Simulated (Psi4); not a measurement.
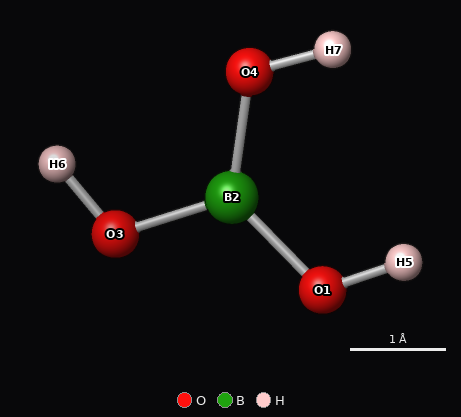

Figure 1. The structure (ball-and-stick view, seen at a tilt; atoms are numbered from 1 in the order of the input).

# Energy and gradient calculation of BH$_{3}$O$_{3}$

BH$_{3}$O$_{3}$, computed with CAM-B3LYP/def2-SVPD, RKS (Psi4 1.11).

The geometry comes from this level: PBE0-D4/def2-TZVP.

## The input (job.py)
```python
import psi4

psi4.set_memory('1600 MB')
psi4.set_num_threads(1)
psi4.core.set_output_file('psi4.out', False)

mol = psi4.geometry("""
0 1
O     -1.109700     0.802600     0.321900
B     -0.012200    -0.006800     0.228700
O      0.501200    -0.469300     1.400100
O      0.600700    -0.381300    -0.945400
H     -1.457400     1.118600    -0.511500
H      1.266800    -1.028200     1.254500
H      0.210500    -0.035700    -1.748300
units angstrom
symmetry c1
""")

options = {'basis': 'def2-SVPD', 'reference': 'rks', 'puream': True, 'e_convergence': 1e-09, 'd_convergence': 1e-08, 'scf_type': 'pk', 'dft_radial_points': 99, 'dft_spherical_points': 590}
psi4.set_options(options)

e_tot = psi4.gradient("cam-b3lyp")
print('gradient / Eh bohr^-1')
print(e_tot.np.round(6))
```

Command:
```bash
python job.py
```

## Log
```
gradient() will perform analytic gradient computation.

   => Loading Basis Set <=

    Name: DEF2-SVPD
    Role: ORBITAL
    Keyword: BASIS

         ---------------------------------------------------------
                                   SCF
                              RKS Reference
                        1 Threads,   1525 MiB Core
         ---------------------------------------------------------

  ==> Geometry <==

    Molecular point group: c1
    Full point group: C1

    Geometry (in Angstrom), charge = 0, multiplicity = 1:

       Center              X                  Y                   Z               Mass
    ------------   -----------------  -----------------  -----------------  -----------------
         O           -1.105845958035     0.815297881085     0.097345529659    15.994914619570
         B           -0.008345958035     0.005897881085     0.004145529659    11.009305360000
         O            0.505054041965    -0.456602118915     1.175545529659    15.994914619570
         O            0.604554041965    -0.368602118915    -1.169954470341    15.994914619570
         H           -1.453545958035     1.131297881085    -0.736054470341     1.007825032230
         H            1.270654041965    -1.015502118915     1.029945529659     1.007825032230
         H            0.214354041965    -0.023002118915    -1.972854470341     1.007825032230

  Running in c1 symmetry.

  Rotational constants: A =      0.33827  B =      0.32662  C =      0.16617 [cm^-1]
  Rotational constants: A =  10141.16790  B =   9791.91680  C =   4981.74135 [MHz]
  Nuclear repulsion =  116.229634474461250

  Charge       = 0
  Multiplicity = 1
  Electrons    = 32
  Nalpha       = 16
  Nbeta        = 16

  ==> Algorithm <==

  SCF Algorithm Type is PK.
  DIIS enabled.
  MOM disabled.
  Fractional occupation disabled.
  Guess Type is SAD.
  Energy threshold   = 1.00e-09
  Density threshold  = 1.00e-08
  Integral threshold = 1.00e-12

  ==> Primary Basis <==

  Basis Set: DEF2-SVPD
    Blend: DEF2-SVPD
    Number of shells: 47
    Number of basis functions: 113
    Number of Cartesian functions: 121
    Spherical Harmonics?: true
    Max angular momentum: 2

  ==> DFT Potential <==

   => LibXC <=

    Version 7.1.2

   => Composite Functional: CAM-B3LYP <=

    CAM-B3LYP Hyb-GGA Exchange-Correlation Functional

    Deriv               =              1
    GGA                 =           TRUE
    Meta                =          FALSE

    Exchange Hybrid     =           TRUE
    MP2 Hybrid          =          FALSE

   => Exchange Functionals <=

    0.3500         Becke 88 [omega = 0.3300]
    0.4600   Short-range recipe for B88 functional - erf [omega = 0.3300]

   => Exact (HF) Exchange <=

    0.4600            HF,LR [omega = 0.3300]
    0.1900               HF

   => Correlation Functionals <=

    0.1900   Vosko, Wilk & Nusair (VWN5)
    0.8100   Lee, Yang & Parr

   => LibXC Density Thresholds  <==

    XC_HYB_GGA_XC_CAM_B3LYP:  1.00E-14

   => Molecular Quadrature <=

    Radial Scheme          =       TREUTLER
    Pruning Scheme         =           NONE
    Nuclear Scheme         =       TREUTLER

    Blocking Scheme        =         OCTREE
    BS radius alpha        =              1
    Pruning alpha          =              1
    Radial Points          =             99
    Spherical Points       =            590
    Total Points           =         392820
    Total Blocks           =           2834
    Max Points             =            256
    Max Functions          =            112
    Weights Tolerance      =       1.00E-15

  ==> Integral Setup <==

  Using in-core PK algorithm.
   Calculation information:
      Number of atoms:                   7
      Number of AO shells:              47
      Number of primitives:             77
      Number of atomic orbitals:       121
      Number of basis functions:       113

      Integral cutoff                 1.00e-12
      Number of threads:                 1

  Performing in-core PK
  Using 62239383 doubles for integral storage.
  We computed 630442 shell quartets total.
  Whereas there are 636756 unique shell quartets.

  Computing range-separated integrals for PK
  We computed 630442 wK shell quartets total.
  Whereas there are 636756 wK unique shell quartets.

  ==> DiskJK: Disk-Based J/K Matrices <==

    J tasked:                  Yes
    K tasked:                  Yes
    wK tasked:                 Yes
    Omega:               3.300E-01
    Memory [MiB]:             1029
    Schwarz Cutoff:          1E-12

  Cached 9.1% of DFT collocation blocks in 0.107 [GiB].

  Minimum eigenvalue in the overlap matrix is 2.6911419072E-04.
  Reciprocal condition number of the overlap matrix is 3.0496855642E-05.
    Using symmetric orthogonalization.

  ==> Pre-Iterations <==

  SCF Guess: Superposition of Atomic Densities via on-the-fly atomic UHF (no occupation information).

   -------------------------
    Irrep   Nso     Nmo
   -------------------------
     A        113     113
   -------------------------
    Total     113     113
   -------------------------

  ==> Iterations <==

                        Total Energy        Delta E     RMS |[F,P]|

   @RKS iter SAD:  -251.47924048654474   -2.51479e+02   0.00000e+00
   @RKS iter   1:  -251.88512646458327   -4.05886e-01   8.66663e-03 ADIIS/DIIS
   @RKS iter   2:  -251.71939320304301    1.65733e-01   1.06178e-02 ADIIS/DIIS
   @RKS iter   3:  -252.24181559549814   -5.22422e-01   2.75228e-04 ADIIS/DIIS
   @RKS iter   4:  -252.24199056798176   -1.74972e-04   2.32872e-04 ADIIS/DIIS
   @RKS iter   5:  -252.24222970598120   -2.39138e-04   5.09773e-05 DIIS
   @RKS iter   6:  -252.24224151324944   -1.18073e-05   1.12638e-05 DIIS
   @RKS iter   7:  -252.24224228948512   -7.76236e-07   1.80910e-06 DIIS
   @RKS iter   8:  -252.24224230255220   -1.30671e-08   1.20526e-06 DIIS
   @RKS iter   9:  -252.24224230949608   -6.94388e-09   1.46457e-07 DIIS
   @RKS iter  10:  -252.24224230967909   -1.83007e-10   1.94573e-08 DIIS
   @RKS iter  11:  -252.24224230968528   -6.19593e-12   3.84945e-09 DIIS
  Energy and wave function converged.

  ==> Post-Iterations <==

   Electrons on quadrature grid:
      Ntotal   =   31.9999997995 ; deviation = -2.005e-07

    Orbital Energies [Eh]
    ---------------------

    Doubly Occupied:

       1A    -19.239022     2A    -19.232563     3A    -19.221233
       4A     -6.901846     5A     -1.133805     6A     -1.089073
       7A     -1.083712     8A     -0.673367     9A     -0.647205
      10A     -0.575030    11A     -0.511362    12A     -0.495893
      13A     -0.447339    14A     -0.428939    15A     -0.410501
      16A     -0.399080

    Virtual:

      17A      0.003661    18A      0.054731    19A      0.075598
      20A      0.105832    21A      0.106577    22A      0.128513
      23A      0.137527    24A      0.140789    25A      0.161762
      26A      0.166327    27A      0.178581    28A      0.187354
      29A      0.197753    30A      0.228066    31A      0.233007
      32A      0.248487    33A      0.250443    34A      0.266978
      35A      0.274381    36A      0.346140    37A      0.364305
      38A      0.371153    39A      0.375689    40A      0.377276
      41A      0.395847    42A      0.407869    43A      0.416192
      44A      0.421960    45A      0.429577    46A      0.443133
      47A      0.461803    48A      0.465282    49A      0.487603
      50A      0.492689    51A      0.554086    52A      0.555922
      53A      0.595491    54A      0.600982    55A      0.605707
      56A      0.630865    57A      0.645586    58A      0.678053
      59A      0.680987    60A      0.703613    61A      0.721400
      62A      0.742049    63A      0.769103    64A      0.781164
      65A      0.792270    66A      0.812193    67A      0.925401
      68A      0.961560    69A      0.997081    70A      1.075766
      71A      1.182930    72A      1.188772    73A      1.271172
      74A      1.283103    75A      1.417017    76A      1.434332
      77A      1.460882    78A      1.509071    79A      1.543177
      80A      1.569497    81A      1.577440    82A      1.617252
      83A      1.702119    84A      1.723648    85A      1.819089
      86A      1.838386    87A      1.838424    88A      1.885551
      89A      1.898695    90A      1.968096    91A      2.020724
      92A      2.065625    93A      2.114565    94A      2.197088
      95A      2.199315    96A      2.373575    97A      2.410180
      98A      2.469532    99A      2.917382   100A      2.975594
     101A      2.981849   102A      3.031444   103A      3.079250
     104A      3.143334   105A      3.206906   106A      3.210737
     107A      3.324857   108A      3.425271   109A      3.564786
     110A      3.646452   111A      3.917366   112A      4.018044
     113A      4.064508

    Final Occupation by Irrep:
              A
    DOCC [    16 ]
    NA   [    16 ]
    NB   [    16 ]

  @RKS Final Energy:  -252.24224230968528

   => Energetics <=

    Nuclear Repulsion Energy =            116.2296344744612497
    One-Electron Energy =                -576.3726003358401613
    Two-Electron Energy =                 230.6529203049650789
    DFT Exchange-Correlation Energy =     -22.7521967532714555
    Empirical Dispersion Energy =           0.0000000000000000
    VV10 Nonlocal Energy =                  0.0000000000000000
    Total Energy =                       -252.2422423096852810

Computation Completed

Properties will be evaluated at   0.000000,   0.000000,   0.000000 [a0]

Properties computed using the SCF density matrix

 Multipole Moments:

 ------------------------------------------------------------------------------------
     Multipole            Electronic (a.u.)      Nuclear  (a.u.)        Total (a.u.)
 ------------------------------------------------------------------------------------

 L = 1.  Multiply by 2.5417464519 to convert [e a0] to [Debye]
 Dipole X            :         -0.0375077            0.0374720           -0.0000356
 Dipole Y            :          0.0012771            0.0813191            0.0825962
 Dipole Z            :          0.3835888           -1.5774358           -1.1938470
 Magnitude           :                                                    1.1967008

 ------------------------------------------------------------------------------------

	total time  =         27 seconds =       0.45 minutes

         ------------------------------------------------------------
                                   SCF GRAD
         ------------------------------------------------------------

  ==> Geometry <==

    Molecular point group: c1
    Full point group: C1

    Geometry (in Angstrom), charge = 0, multiplicity = 1:

       Center              X                  Y                   Z               Mass
    ------------   -----------------  -----------------  -----------------  -----------------
         O           -1.105845958035     0.815297881085     0.097345529659    15.994914619570
         B           -0.008345958035     0.005897881085     0.004145529659    11.009305360000
         O            0.505054041965    -0.456602118915     1.175545529659    15.994914619570
         O            0.604554041965    -0.368602118915    -1.169954470341    15.994914619570
         H           -1.453545958035     1.131297881085    -0.736054470341     1.007825032230
         H            1.270654041965    -1.015502118915     1.029945529659     1.007825032230
         H            0.214354041965    -0.023002118915    -1.972854470341     1.007825032230

  Nuclear repulsion =  116.229634474461250

  ==> Basis Set <==

  Basis Set: DEF2-SVPD
    Blend: DEF2-SVPD
    Number of shells: 47
    Number of basis functions: 113
    Number of Cartesian functions: 121
    Spherical Harmonics?: true
    Max angular momentum: 2

  ==> DirectJKGrad: Integral-Direct SCF Gradients <==

    Gradient:                    1
    J tasked:                  Yes
    K tasked:                  Yes
    wK tasked:                 Yes
    Omega:               3.300E-01
    Integrals threads:           1
    Schwarz Cutoff:          1E-12

  ==> DFT Potential <==

   => LibXC <=

    Version 7.1.2

   => Composite Functional: CAM-B3LYP <=

    CAM-B3LYP Hyb-GGA Exchange-Correlation Functional

    Deriv               =              1
    GGA                 =           TRUE
    Meta                =          FALSE

    Exchange Hybrid     =           TRUE
    MP2 Hybrid          =          FALSE

   => Exchange Functionals <=

    0.3500         Becke 88 [omega = 0.3300]
    0.4600   Short-range recipe for B88 functional - erf [omega = 0.3300]

   => Exact (HF) Exchange <=

    0.4600            HF,LR [omega = 0.3300]
    0.1900               HF

   => Correlation Functionals <=

    0.1900   Vosko, Wilk & Nusair (VWN5)
    0.8100   Lee, Yang & Parr

   => LibXC Density Thresholds  <==

    XC_HYB_GGA_XC_CAM_B3LYP:  1.00E-14

   => Molecular Quadrature <=

    Radial Scheme          =       TREUTLER
    Pruning Scheme         =           NONE
    Nuclear Scheme         =       TREUTLER

    Blocking Scheme        =         OCTREE
    BS radius alpha        =              1
    Pruning alpha          =              1
    Radial Points          =             99
    Spherical Points       =            590
    Total Points           =         392820
    Total Blocks           =           2834
    Max Points             =            256
    Max Functions          =            112
    Weights Tolerance      =       1.00E-15

  -Total Gradient:
     Atom            X                  Y                   Z
    ------   -----------------  -----------------  -----------------
       1       -0.003215851803     0.002279803351     0.001630887371
       2       -0.000131976391     0.000423271320    -0.004790601652
       3        0.001230798702    -0.001123875568     0.003026082232
       4        0.002247419813    -0.001445271587    -0.003264921749
       5        0.002801230395    -0.002185796757     0.001511157011
       6       -0.002629141554     0.002062828287    -0.001539728421
       7       -0.000319454471     0.000001533620     0.003429102838

	total time  =         14 seconds =       0.23 minutes
```

## Standard output
```
gradient / Eh bohr^-1
[[-3.216e-03  2.280e-03  1.631e-03]
 [-1.320e-04  4.230e-04 -4.791e-03]
 [ 1.231e-03 -1.124e-03  3.026e-03]
 [ 2.247e-03 -1.445e-03 -3.265e-03]
 [ 2.801e-03 -2.186e-03  1.511e-03]
 [-2.629e-03  2.063e-03 -1.540e-03]
 [-3.190e-04  2.000e-06  3.429e-03]]
```

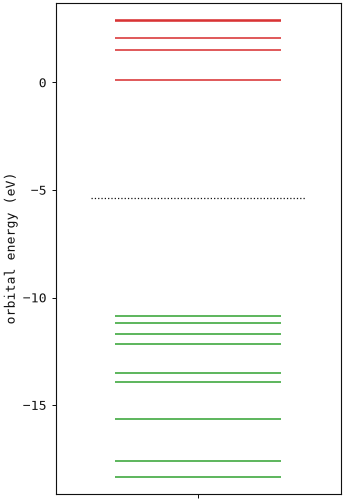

Figure 2. Orbital energies near the frontier; the dotted line parts filled from empty levels, and levels within 0.02 eV of each other stand side by side. Highest filled −10.86 eV, lowest empty 0.10 eV, 10.96 eV apart.

## Summary

| quantity | value |
| --- | --- |
| outcome | converged |
| total energy | −252.242242 hartree |
| basis functions | 113 |
| largest force | 0.247 eV/Å |
| HOMO | −10.86 eV |
| LUMO | 0.10 eV |
| dipole moment | 3.04 D |
| hardware | 1 thread of Intel Xeon (Granite Rapids), 12 GiB of memory available, shared host |
| wall time | 42 s |
| peak memory | 0.81 GiB |
